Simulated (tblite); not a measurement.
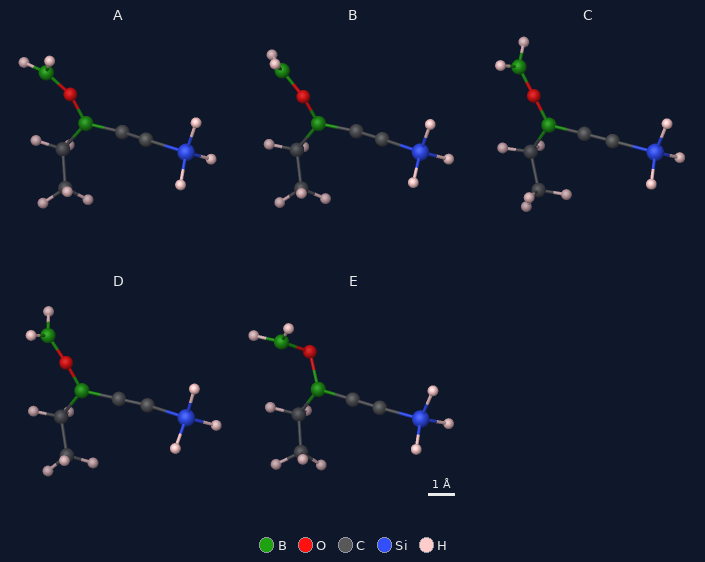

5 geometries from one relaxation of C4H10B2OSi, in shuffled order. A ball-and-stick model, seen at a tilt.

Level of theory: GFN2-xTB geometry optimisation, gas phase (tblite). 

Q: Order the frames from highest to lowest energy.

A: E, A, B, D, C. They are steps 0, 14, 23, 37, 104, at +1.961 eV, +0.601 eV, +0.293 eV, +0.071 eV relative to the last. The atom that moves furthest after the best rigid fit is an H atom (1.73 Å). Largest moves by element: H 1.73 Å, O 0.83 Å, B 0.36 Å, C 0.18 Å, Si 0.13 Å. Among the contacts that change: B–O 1.497 → 1.307 Å, B–O 1.445 → 1.294 Å, B–C 1.555 → 1.609 Å, C–C 1.491 → 1.530 Å. Among the angles between lasting bonds that change: B–O–B 110.1° → 179.9°, C–C–H 117.4° → 110.6°, H–C–H 102.8° → 108.6°. Among other motions, groups turn about C–C by about 30°. Over 104 geometry steps the energy falls by 1.961 eV.

The GFN2-xTB geometry optimisation behind this (18 atoms in its input) took 0.78 s on one thread of Arm Neoverse V1, with a peak memory of 0.18 GiB. The host was shared with other jobs, which can slow a run.
